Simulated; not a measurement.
## fcc Ni(111) / fcc Pt(111) interface: specific resistance

Wanted: 2AR for the fcc Ni(111) / fcc Pt(111) interface, at several levels.

Method: plane-wave DFT, PBE, PAW files, collinear spin; ballistic transport by layer matching (Landauer), zero bias; PAW set soft_1, in the first sound run; inputs show where later runs differ.

## (1) The structure

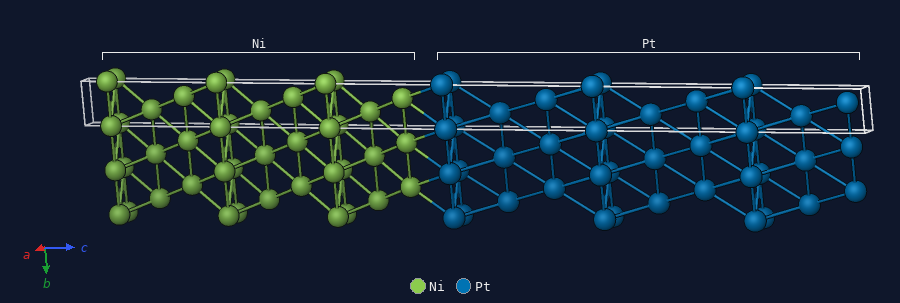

The cell as given, from the side, with the c axis across the page (nickel green, platinum blue). 1×3×1 cells are drawn. Some periodic images of atoms are drawn too.

The cell holds 18 atoms: 9 Ni and 9 Pt. Its edges and angles: a = 2.632 Å, b = 2.632 Å, c = 39.021 Å, α = 90.0°, β = 90.0°, γ = 120.0°. It derives from Ni and Pt. Regions: Ni, 9 atoms (9 Ni); Pt, 9 atoms (9 Pt). The structure's axis is c.

## (2) Transmission: PBE

Both metals share one in-plane lattice, the mean of the two, each at its own atomic volume. The two leads are named in the middle of each metal, so that only one of the cell's two interfaces is crossed. The mesh across the current, 54×54, is finer than the density's, because channels open and close sharply across the zone. Energies from -0.27 to 0.27 eV in steps of 0.036 eV cover the slope of the Fermi function at 300 K, so the program can form a conductance.

File input.yaml:

```yaml
crystal:
  lattice:
    - [2.6324878357, 0.0, 0.0]
    - [-1.3162439178, 2.2798013409, 0.0]
    - [0.0, 0.0, 39.0208116266]
  atoms:
    - { symbol: Ni, position: [0.0, 0.0, 0.0256273501], spin: 1.0 }
    - { symbol: Ni, position: [0.3333333333, 0.6666666667, 0.0723457577], spin: 1.0 }
    - { symbol: Ni, position: [0.6666666667, 0.3333333333, 0.1190641653], spin: 1.0 }
    - { symbol: Ni, position: [0.0, 0.0, 0.165782573], spin: 1.0 }
    - { symbol: Ni, position: [0.3333333333, 0.6666666667, 0.2125009806], spin: 1.0 }
    - { symbol: Ni, position: [0.6666666667, 0.3333333333, 0.2592193882], spin: 1.0 }
    - { symbol: Ni, position: [0.0, 0.0, 0.3059377959], spin: 1.0 }
    - { symbol: Ni, position: [0.3333333333, 0.6666666667, 0.3526562035], spin: 1.0 }
    - { symbol: Ni, position: [0.6666666667, 0.3333333333, 0.3993746111], spin: 1.0 }
    - { symbol: Pt, position: [0.0, 0.0, 0.4549301667] }
    - { symbol: Pt, position: [0.3333333333, 0.6666666667, 0.5193228702] }
    - { symbol: Pt, position: [0.6666666667, 0.3333333333, 0.5837155736] }
    - { symbol: Pt, position: [0.0, 0.0, 0.6481082771] }
    - { symbol: Pt, position: [0.3333333333, 0.6666666667, 0.7125009806] }
    - { symbol: Pt, position: [0.6666666667, 0.3333333333, 0.7768936841] }
    - { symbol: Pt, position: [0.0, 0.0, 0.8412863876] }
    - { symbol: Pt, position: [0.3333333333, 0.6666666667, 0.905679091] }
    - { symbol: Pt, position: [0.6666666667, 0.3333333333, 0.9700717945] }
magnetization:
  spin_polarized: true
kpoints:
  mp_grid: { grid: [16, 16, 1] }
hamiltonian:
  xc: pbe
  pseudopotentials: { kind: paw, paw: { folder: soft_1 } }
scf:
  occupations: { method: fermi_dirac, width: 0.1 }
output:
  transmission:
    leads: [[3, 4], [12, 13]]
    kmesh: [54, 54]
    e_range: [-0.27, 0.27]
    de: 0.036
  write_potential: true
  write_density: true
  volumetric_format: npy
  elf: true
```

Command:

```sh
$ dft run input.yaml --threads 4 --pin off --max-ram 15360MiB --backend cpu --events-out ev --progress --plain --runs-dir out
```

Numbers of over 12 decimals in the logs are rounded to 6 here.

Output:

```text
Engine: dft, aarch64-unknown-linux-gnu
Pseudopotentials: kind: paw
Pseudopotential: Ni, paw, valence charge 18, recommended cutoff 420 eV (normal), soft_1/Ni.paw
Pseudopotential: Pt, paw, valence charge 18, recommended cutoff 420 eV (normal), soft_1/Pt.paw
Functional definition: PBE
  parameter kappa = 0.804
  parameter beta = 0.066725
  exchange = pbe_x(kappa = kappa, mu = beta*pi^2/3)
  correlation = pbe_c(beta = beta)
Crystal: 18 atoms, lattice volume = 234.185 Å³
Basis set: ecut = 420 eV, 4697 PW (Γ)
Bands: 200, of which v1, the nominal top of the filled ones, is band 162 counted from 1 (161 counted from 0)
Symmetry: 12 space group operations
Space group: P-3m1 (ITA 164), of the structure as read, at distance tolerance 6.2e-5 Å
Magnetic group: BNS 164.85 (UNI 1315), of the structure as read, at distance tolerance 6.2e-5 Å
k-points: 30 of 256
Non-local potential: Ni, projectors of the file, l = 0: 3, l = 1: 2, l = 2: 3, l = 3: 1
Non-local potential: Pt, projectors of the file, l = 0: 3, l = 1: 2, l = 2: 2, l = 3: 1
PAW form: soft (Blöchl's): semilocal exchange-correlation on the pseudo side does not see the compensation charge
PAW one-centre angular grid: Ni, 590 points (default); XC on 64 Gauss nodes
PAW one-centre angular grid: Pt, 590 points (default); XC on 64 Gauss nodes
Initial density: superposition of atomic densities (chi_scale 0.1, normalization cell)
Starting moments: Σ|m| = 9 μB on 9 of 18 sites
Initial wavefunctions: pseudopotential atomic-orbital guess
Functional: x = pbe(κ = 0.804, μ = 0.219515), c = pbe(β = 0.066725)
SCF iter   1: F=—  HF=-165271.678185 eV  |F-HF|=—  |Δ(HF+E_count)|=         —  Δρ=1.30e-1 (↑7.88e-2 ↓1.30e-1)  dr2=3.25e3  dr2_m=1.26e1  M=1.391 μB ∫|m|=1.616 μB  β_m=0.30  ethr=3.10e-3  ⟨swp⟩=5.8  Hψ=40389  notcnv=0  defer=89
Mixer restart at iter 1: flushing history
preconditioner: auto → Kerker (q_TF=auto, 2.880 Å⁻¹)  [metal: Δε(μ)=0.008 eV  Ē_g=8.692 eV  σ=0.100 eV  W_gap=0.02  n_scr=100 (ndim 8)  ℏωp=32.6 eV  f_vac=0.000  D(μ)=22.21/eV (n_scr^D=284)]
spin=Collinear: Kerker preconditioning applied to the charge; magnetization (m = ρ↑ − ρ↓) channel mixes plain (no charge-response kernel on spin).
SCF iter   2: F=—  HF=-165277.680226 eV  |F-HF|=—  |Δ(HF+E_count)|=    6.00e0  Δρ=6.49e-2 (↑5.40e-2 ↓6.49e-2)  dr2=1.32e3  dr2_m=4.29e0  M=2.192 μB ∫|m|=2.457 μB  β_m=0.47  ethr=3.10e-3  ⟨swp⟩=3.0  Hψ=19535  notcnv=0  defer=1078
SCF iter   3: F=—  HF=-165279.707782 eV  |F-HF|=—  |Δ(HF+E_count)|=    2.03e0  Δρ=5.30e-2 (↑2.63e-2 ↓5.30e-2)  dr2=7.73e2  dr2_m=4.54e-1  M=2.037 μB ∫|m|=2.341 μB  β_m=0.39  ethr=3.10e-3  ⟨swp⟩=2.8  Hψ=20127  notcnv=0  defer=1128
SCF iter   4: F=—  HF=-165278.857028 eV  |F-HF|=—  |Δ(HF+E_count)|=   8.51e-1  Δρ=2.42e-2 (↑2.42e-2 ↓1.35e-2)  dr2=1.47e2  dr2_m=2.46e-1  M=3.354 μB ∫|m|=3.685 μB  β_m=0.40  ethr=3.10e-3  ⟨swp⟩=2.6  Hψ=14588  notcnv=0  defer=1164
SCF iter   5: F=—  HF=-165278.306322 eV  |F-HF|=—  |Δ(HF+E_count)|=   5.51e-1  Δρ=1.43e-2 (↑1.13e-2 ↓1.43e-2)  dr2=1.40e2  dr2_m=1.72e-2  M=4.264 μB ∫|m|=4.729 μB  β_m=0.41  ethr=3.10e-3  ⟨swp⟩=2.2  Hψ=18874  notcnv=0  defer=1195
SCF iter   6: F=—  HF=-165277.913174 eV  |F-HF|=—  |Δ(HF+E_count)|=   3.93e-1  Δρ=1.70e-2 (↑9.69e-3 ↓1.70e-2)  dr2=5.14e0  dr2_m=3.24e-1  M=5.870 μB ∫|m|=6.470 μB  β_m=0.43  ethr=3.10e-3  ⟨swp⟩=1.9  Hψ=12692  notcnv=0  defer=1193
SCF iter   7: F=—  HF=-165277.983317 eV  |F-HF|=—  |Δ(HF+E_count)|=   7.01e-2  Δρ=1.01e-2 (↑5.13e-3 ↓1.01e-2)  dr2=1.30e0  dr2_m=1.12e-1  M=6.017 μB ∫|m|=6.664 μB  β_m=0.51  ethr=1.59e-3  ⟨swp⟩=1.1  Hψ=13306  notcnv=0  defer=1179
SCF iter   8: F=—  HF=-165277.918405 eV  |F-HF|=—  |Δ(HF+E_count)|=   6.49e-2  Δρ=8.48e-3 (↑2.28e-3 ↓8.48e-3)  dr2=2.44e0  dr2_m=3.80e-2  M=5.862 μB ∫|m|=6.575 μB  β_m=0.50  ethr=4.02e-4  ⟨swp⟩=2.0  Hψ=13848  notcnv=0  defer=1197
SCF iter   9: F=—  HF=-165277.967273 eV  |F-HF|=—  |Δ(HF+E_count)|=   4.89e-2  Δρ=3.42e-3 (↑1.17e-3 ↓3.42e-3)  dr2=8.48e-1  dr2_m=5.15e-3  M=5.907 μB ∫|m|=6.619 μB  β_m=0.54  ethr=4.02e-4  ⟨swp⟩=2.0  Hψ=13989  notcnv=0  defer=1180
[...]
SCF iter  18: F=—  HF=-165277.977908 eV  |F-HF|=—  |Δ(HF+E_count)|=   1.71e-6  Δρ=3.69e-5 (↑2.78e-5 ↓3.69e-5)  dr2=4.12e-5  dr2_m=4.70e-7  M=5.977 μB ∫|m|=6.702 μB  β_m=0.57  ethr=9.12e-9  ⟨swp⟩=2.0  Hψ=13996  notcnv=0  defer=1181
SCF iter  19: F=—  HF=-165277.977907 eV  |F-HF|=—  |Δ(HF+E_count)|=   9.18e-7  Δρ=1.01e-5 (↑1.01e-5 ↓7.13e-6)  dr2=1.73e-6  dr2_m=8.81e-8  M=5.977 μB ∫|m|=6.701 μB  β_m=0.71  ethr=9.12e-9  ⟨swp⟩=1.0  Hψ=12000  notcnv=0  defer=1181
SCF iter  20: F=—  HF=-165277.977907 eV  |F-HF|=—  |Δ(HF+E_count)|=  8.15e-10  Δρ=1.39e-5 (↑3.58e-6 ↓1.39e-5)  dr2=3.58e-6  dr2_m=7.05e-8  M=5.977 μB ∫|m|=6.701 μB  β_m=0.71  ethr=5.34e-10  ⟨swp⟩=1.9  Hψ=13964  notcnv=0  defer=1181
SCF iter  21: F=—  HF=-165277.977907 eV  |F-HF|=—  |Δ(HF+E_count)|=   1.18e-8  Δρ=5.93e-6 (↑3.47e-6 ↓5.93e-6)  dr2=7.39e-7  dr2_m=4.72e-9  M=5.977 μB ∫|m|=6.701 μB  β_m=0.56  ethr=5.34e-10  ⟨swp⟩=2.0  Hψ=14683  notcnv=0  defer=1181
SCF iter  22: F=—  HF=-165277.977907 eV  |F-HF|=—  |Δ(HF+E_count)|=   1.98e-8  Δρ=4.49e-6 (↑1.44e-6 ↓4.49e-6)  dr2=3.43e-7  dr2_m=1.26e-8  M=5.977 μB ∫|m|=6.701 μB  β_m=0.54  ethr=2.28e-10  ⟨swp⟩=1.0  Hψ=12000  notcnv=0  defer=1181
SCF iter  23: F=—  HF=-165277.977907 eV  |F-HF|=—  |Δ(HF+E_count)|=  5.82e-10  Δρ=2.64e-6 (↑8.48e-7 ↓2.64e-6)  dr2=3.26e-7  dr2_m=2.32e-9  M=5.977 μB ∫|m|=6.701 μB  β_m=0.46  ethr=1.06e-10  ⟨swp⟩=1.0  Hψ=12000  notcnv=0  defer=1181
SCF iter  24: F=—  HF=-165277.977907 eV  |F-HF|=—  |Δ(HF+E_count)|=  6.69e-10  Δρ=2.88e-6 (↑8.96e-7 ↓2.88e-6)  dr2=4.40e-7  dr2_m=2.84e-9  M=5.977 μB ∫|m|=6.701 μB  β_m=0.32  ethr=1.00e-10  ⟨swp⟩=1.0  Hψ=12000  notcnv=0  defer=1181
SCF iter  25: F=—  HF=-165277.977907 eV  |F-HF|=—  |Δ(HF+E_count)|=  9.60e-10  Δρ=1.06e-6 (↑4.45e-7 ↓1.06e-6)  dr2=2.79e-8  dr2_m=3.73e-10  M=5.977 μB ∫|m|=6.701 μB  β_m=0.29  ethr=1.00e-10  ⟨swp⟩=1.0  Hψ=12000  notcnv=0  defer=1181
SCF iter  26: F=—  HF=-165277.977907 eV  |F-HF|=—  |Δ(HF+E_count)|=  3.49e-10  Δρ=2.12e-6 (↑5.09e-7 ↓2.12e-6)  dr2=2.04e-7  dr2_m=1.74e-9  M=5.977 μB ∫|m|=6.701 μB  β_m=0.36  ethr=8.60e-12  ⟨swp⟩=1.0  Hψ=12003  notcnv=0  defer=1181
SCF iter  27: F=-165277.977907 eV  HF=-165277.977907 eV  |F-HF|=8.20e-8  |Δ(HF+E_count)|=  1.16e-10  Δρ=2.00e-6 (↑4.57e-7 ↓2.00e-6)  dr2=8.32e-8  dr2_m=1.45e-9  M=5.977 μB ∫|m|=6.701 μB  ethr=8.60e-12  ⟨swp⟩=8.9  Hψ=45620  notcnv=0
SCF 1 converged in 27 iterations: F = -165277.977907 eV  dr2 = 8.32e-8
  greatest PAW one-centre occupation: 1.001 electrons in one spin orbital (limit 2), on the Ni atom at site 8 (counted from 0), in its partial waves of l = 1
transmission: 1843 of 18428 steps passed
transmission: 3688 of 18428 steps passed
[...]
transmission: 18428 of 18428 steps passed
SCF converged after 27 iterations
Magnetization: 5.9770 μB (164.9885 up, 159.0115 down)
Absolute magnetization: 6.7097 μB (∫|ρ↑−ρ↓|, with the PAW one-centre terms)
Spin contamination: 0.4770 ħ² per cell (⟨S²⟩ above its minimum at these occupations)
Per-site moments (μB) at R_I (Å): [(0.708409, 0.979050), (0.678572, 0.979050), (0.645908, 0.979050), (0.644403, 0.979050), (0.646547, 0.979050), (0.644403, 0.979050), (0.645908, 0.979050), (0.678572, 0.979050), (0.708409, 0.979050), (0.119021, 1.085901), (0.028550, 1.085901), (0.00292683, 1.085901), (0.000907977, 1.085901), (0.000793574, 1.085901), (0.000907977, 1.085901), (0.00292683, 1.085901), (0.028550, 1.085901), (0.119021, 1.085901)]
Free energy (F): -165277.977907 eV
Harris-Foulkes:  -165277.977907 eV  (|F-HF|=8.20e-8)
Internal energy: -165277.099538 eV  (E = F + TS)
E sigma→0 (E₀):  -165277.538723 eV
Entropy (-TS):   -0.878368 eV (-48.798 meV/atom)
Fermi energy:    21.025320 eV
--- Per-component energies (eV) ---
  E_band       = -3632.693801
  E_kinetic    = 8441.317831
  E_local      = -102368.505321  (includes V_loc(G=0)·N_el)
  E_nonlocal   = 783.056835
  E_hartree    = 50762.945698
  E_xc         = -3111.779089
  E_vxc        = -3759.952997  (∫ρ·V_xc dr)
  E_paw        = -100268.923948  (= ΣΔE_a)
  E_vpaw       = -8254.619762  (= ΣTr[D̂ρ^β])
  E_aug_tail   = 0.017471  (compensation charges beyond the density's cutoff)
  E_ewald      = -19515.229014
  E_smearing   = -0.878368  (= −TS)
  E_closure    = 0.000000  (closes the sum)
  Σ components = -165277.977907   (vs F -165277.977907, Δ=0.00e0)
--- Band table (eV; the first three rows and the last of 60) ---
  k-point 0 ↑: bands = [... 158 lower, 19.9747, 20.0053, 20.1062, 20.1062, 20.1213, 20.1213, 20.3485, 20.3485, ... 34 higher]
  k-point 1 ↑: bands = [... 158 lower, 19.9876, 19.9913, 19.9956, 20.0627, 20.0810, 20.1508, 20.2834, 20.3205, ... 34 higher]
  k-point 2 ↑: bands = [... 158 lower, 19.9684, 19.9710, 19.9765, 20.0074, 20.0443, 20.1674, 20.2423, 20.2614, ... 34 higher]
  k-point 29 ↓: bands = [... 158 lower, 21.1289, 21.1382, 21.1603, 21.2430, 23.9877, 24.1979, 24.5324, 24.9271, ... 34 higher]
--- Transmission ---
  basis      : 55 plane waves across, 34 finite elements along
  points     : 271, standing for a mesh of 54 x 54
  filling    : by the input's occupations and mesh, since the crystals that have channels conduct as metals do. If one of these is a semiconductor, that mesh has misplaced its level
  energies   : 16 from -0.270000 to 0.270000 eV about the Fermi level, 0.036000 eV apart; the leads are filled to 0.000000 eV, and channels, transmission and decay are at 0.018000 eV
  crystal 0  : Ni1, at the sites [3, 4], period 1.8230 Å, over 16.41 Å; its Hamiltonian steps by up to 1.1 meV
    offset         : up to 0.0000 Å between an atom of the period and one for which it stands
    filled         : 13.9 meV over the level at which it is neutral
    channels       : 7.153635e-1 up, 2.233539e0 down
    conductance    : 1.8728e15 S/m² at 300 K; may be off by some 0.0 % by where its bands' edges are placed, 0.5 % from the k-mesh, 0.8 % from the distance to neutral
    slowest decay  : 0.0139 /Å at (0.4074, 0.0926)
  crystal 1  : Pt1, at the sites [12, 13], period 2.5127 Å, over 22.61 Å; its Hamiltonian steps by up to 0.5 meV
    offset         : up to 0.0000 Å between an atom of the period and one for which it stands
    filled         : 36.2 meV over the level at which it is neutral
    channels       : 9.989712e-1 up, 9.989712e-1 down
    conductance    : 1.3225e15 S/m² at 300 K; may be off by some 0.0 % by where its bands' edges are placed, 1.6 % from the k-mesh, 3.9 % from the distance to neutral
    slowest decay  : 0.0164 /Å at (0.2593, 0.1111)
  junction   : crystal 0 to crystal 1, 8.51 to 25.85 Å
    transmission   : 5.763925e-1 up, 8.807059e-1 down
    conductance    : 9.4085e14 S/m² at 300 K (9.2735e14 on every other point, 9.4366e14 on every other energy)
    error estimate : 0.3 % from the energy spacing and 0.8 % from band edges of the leads and from resonances (wavevectors taken as independent; lower de), 1.3 % from the k-mesh, 0.5 % from the steps of its leads' Hamiltonians or their offsets (lay more layers), 0.6 % from the distance to neutral
    resistance     : 3.6638e-4 Ω µm² beyond half of each lead's own
```

It took 7.3 min on 4 threads of Arm Neoverse V2, shared host; peak memory 2.5 GiB.

This step gave:

```
free energy                                                                : -165277.9779 eV
energy at zero smearing                                                    : -165277.5387 eV
Fermi energy                                                               : 21.03 eV
magnetization                                                              : 5.977 μB
absolute magnetization                                                     : 6.710 μB
cell area                                                                  : 6.002 Å²
step of the lead's potential                                               : 1.1 meV
ballistic conductance of the lead                                          : 1.87e15 S/m²
estimated errors of the lead's conductance                                 : 0, 0.5, 0.8 % (band edges, k-mesh, distance from neutral)
lead conductance per cell                                                  : 1.451 G₀
step of the upper lead's potential                                         : 0.5 meV
ballistic conductance of the upper lead                                    : 1.32e15 S/m²
conductance of the junction                                                : 9.41e14 S/m²
junction conductance per cell                                              : 0.7288 G₀
estimated errors of the junction's conductance                             : 0.3, 0.8, 1.3, 0.5, 0.6 % (energy step, band edges, k-mesh, leads' steps, distance from neutral)
area resistance that the stack adds (contact term taken off, spin by spin) : 0.3664 fΩ m²
```

Per spin. Transmission, zone mean against energy, zero at the Fermi level:

```tsv
energy (eV)	T up	T down
-0.270	0.655	0.883
-0.234	0.612	0.897
-0.198	0.586	0.892
-0.162	0.584	0.893
-0.126	0.585	0.889
-0.090	0.583	0.887
-0.054	0.581	0.894
-0.018	0.578	0.882
0.018	0.576	0.881
0.054	0.574	0.871
0.090	0.572	0.845
0.126	0.570	0.812
0.162	0.572	0.804
0.198	0.564	0.805
0.234	0.558	0.802
0.270	0.547	0.775
```

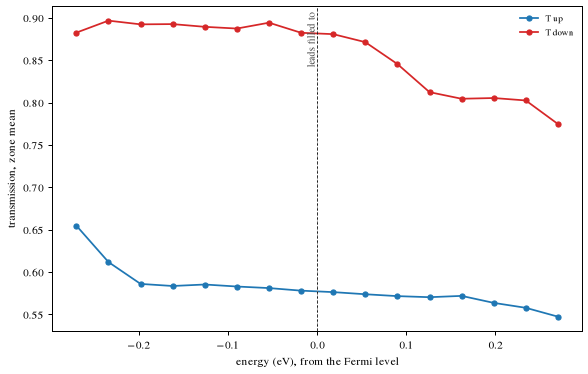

Transmission, zone mean, plotted against energy.

Per spin. The open channels, zone mean by energy, zero at the Fermi level:

```tsv
energy (eV)	lead up	upper lead up	lead down	upper lead down
-0.270	0.854	1.42	1.66	1.42
-0.234	0.793	1.38	1.70	1.38
-0.198	0.731	1.34	1.73	1.34
-0.162	0.677	1.27	1.77	1.27
-0.126	0.689	1.21	1.89	1.22
-0.090	0.693	1.14	1.99	1.14
-0.054	0.699	1.08	2.12	1.08
-0.018	0.711	1.02	2.13	1.02
0.018	0.715	0.999	2.23	0.999
0.054	0.730	0.997	2.27	0.997
0.090	0.734	0.987	2.26	0.991
0.126	0.738	0.938	2.23	0.936
0.162	0.746	0.957	1.99	0.957
0.198	0.754	0.949	1.87	0.955
0.234	0.763	0.918	1.81	0.918
0.270	0.773	0.870	1.76	0.870
```

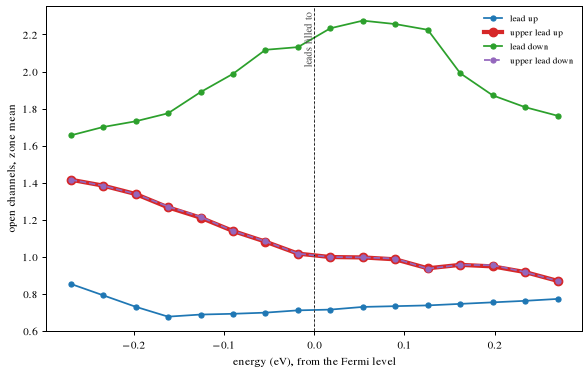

Open channels, zone mean, plotted against energy.

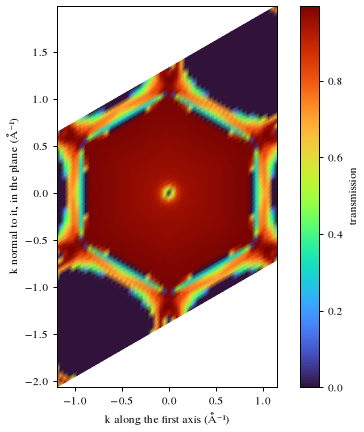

Transmission over k1 and k2. At -0.0180 eV from the Fermi level (the log's summary may quote the solved energy on the other side of it), spin up.

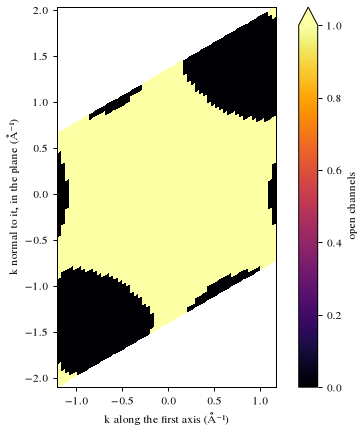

Open channels over k1 and k2. At -0.0180 eV from the Fermi level (the log's summary may quote the solved energy on the other side of it), spin up.

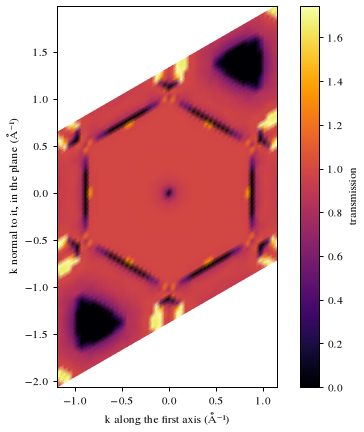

Transmission over k1 and k2. At -0.0180 eV from the Fermi level (the log's summary may quote the solved energy on the other side of it), spin down.

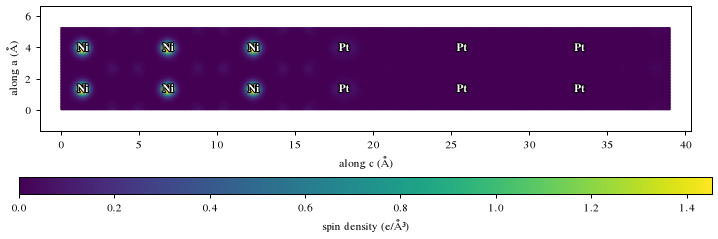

Spin density in the ca plane at fractional y = 0.000, with atoms of Ni and Pt within 0.2 Å of it. The map starts off the cell's origin, so that atoms lie inside it.

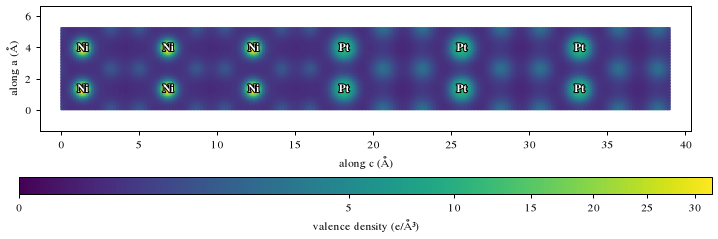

Valence density in the ca plane at fractional y = 0.000, with atoms of Ni and Pt within 0.2 Å of it. It is the smooth field of the valence electrons, not physical close to the nuclei. The map starts off the cell's origin, so that atoms lie inside it. The colour scale is stretched toward low values.

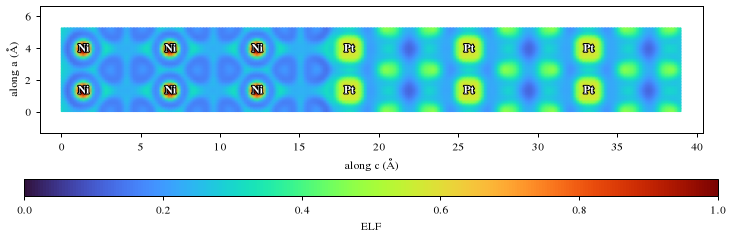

ELF in the ca plane at fractional y = 0.000, with atoms of Ni and Pt within 0.2 Å of it. It is the smooth field of the valence electrons, not physical close to the nuclei. The map starts off the cell's origin, so that atoms lie inside it.

The larger of the two leads' potential steps is 1.1 meV from period to period, small in itself. The program estimates the junction's conductance to 1.3 % from the k-mesh, 0.6 % from the leads' distance from neutral and 0.5 % from their steps.

## (3) Resistance: PBE

This step: plane-wave DFT, PBE, PAW files, collinear spin; ballistic transport by layer matching (Landauer), zero bias; specific resistance of one interface, 1/T less the mean of the leads' 1/N; PAW set soft_1.

Numbers from this step:

```yaml
area_resistance: 0.3655 fΩ m²
t_over_the_leads_mean_channel_count: 0.5896
spin_asymmetry_gamma: -0.1312 (R down - R up) / (R down + R up)
twice_the_interface_resistance_2ar_or_2ar_star_for_magnets: 0.7438 fΩ m²
```

2AR*, the mean of the two spins' resistances, is 0.744 fΩ m² here.

By hand, with means over the energies near the Fermi level: RA per spin = A (h/e²)(1/T − ½[1/N₁ + 1/N₂]); spin up: 6.002×10⁻²⁰ m² × 25 813 Ω × (1/0.5774 − ½[1/0.7138 + 1/1.024]) = 0.841 fΩ m²; spin down: 6.002×10⁻²⁰ m² × 25 813 Ω × (1/0.8821 − ½[1/2.189 + 1/1.024]) = 0.646 fΩ m². The spins conduct in parallel, so 1/RA = 1/0.841 + 1/0.646 and RA = 0.365 fΩ m²; γ = (0.646 − 0.841)/(0.646 + 0.841) = -0.13, and 2AR* = (0.841 + 0.646)/2 = 0.744 fΩ m².

(Part 1 of 3 ends here.)

[Logs are printed without paths, hosts, clocks, repeated set-up lines and the standing remarks that a program may print on its own settings, such as how far it seeks lower states.]

[Hosts, paths, dates, database ids (printed as entryN), source tags and the programs' standing remarks are cut or masked in the printed files.]
